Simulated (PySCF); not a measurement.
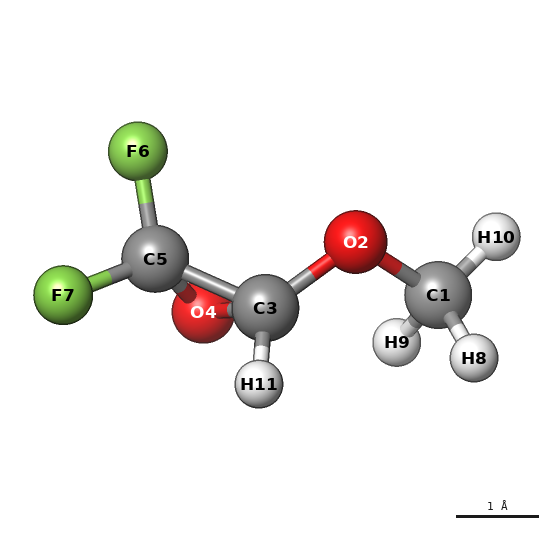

Orthographic view with a scale bar. Geometry: a frame of a GFN2-xTB molecular-dynamics simulation, not a minimum.

Write Cartesian coordinates in Å in the frame of the picture: x to the right, y up, z towards the viewer, origin at the mean of the atomic positions.

```xyz
11
C3H4F2O2
C    1.76  -0.07  -0.52
O    0.74   0.58   0.28
C   -0.36  -0.23   0.49
O   -1.12  -0.27  -0.72
C   -1.72   0.38   0.25
F   -1.93   1.69   0.23
F   -2.85  -0.07   0.88
H    2.20  -0.84   0.21
H    1.25  -0.65  -1.33
H    2.47   0.65  -0.86
H   -0.44  -1.16   1.09
```

The PBE0/pcSseg-1 NMR shielding run behind this (11 atoms in its input) needed 18 s of wall time on one thread of Arm Neoverse N1, with a peak memory of 0.72 GiB. The host was shared with other jobs, which can slow a run.
